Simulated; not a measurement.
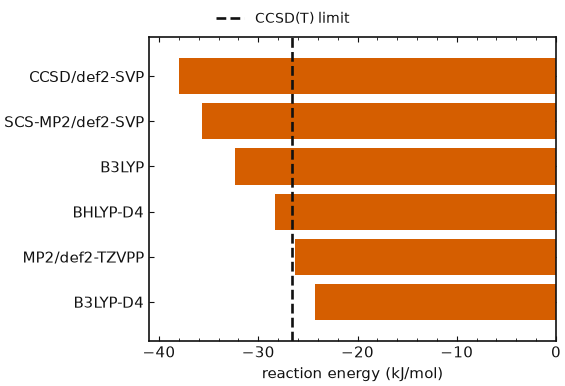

Electronic reaction energy of Si₂SF₆ (F[Si](F)(F)S[Si](F)(F)F) + CH₅N (CN) → CH₄F₃NSi (CN[Si](F)(F)F) + SiHSF₃ (F[Si](F)(F)S) (SMILES in brackets) at several levels (functionals in def2-TZVPP unless a basis is named), isolated molecules at PBE0-D4 triple-zeta geometries, minima by their frequencies, no zero-point or thermal terms. The line is frozen-core CCSD(T) at the basis limit (MP2 extrapolated from triple and quadruple zeta, plus CCSD(T) less MP2 in a smaller set). No dispersion term is added to B3LYP. The distance of CCSD/def2-SVP, SCS-MP2/def2-SVP and MP2/def2-TZVPP to the limit includes basis error.

> What range do the values span, the line included?

From −38.0 kJ/mol (CCSD/def2-SVP) to −24.3 kJ/mol (B3LYP-D4).

> Give the values.

```
           level  kJ/mol  less CCSD(T) limit
   CCSD/def2-SVP   −38.0               −11.3
SCS-MP2/def2-SVP   −35.6                −9.0
           B3LYP   −32.3                −5.7
        BHLYP-D4   −28.3                −1.7
  MP2/def2-TZVPP   −26.3                 0.4
        B3LYP-D4   −24.3                 2.4
   CCSD(T) limit   −26.6                 0.0
```
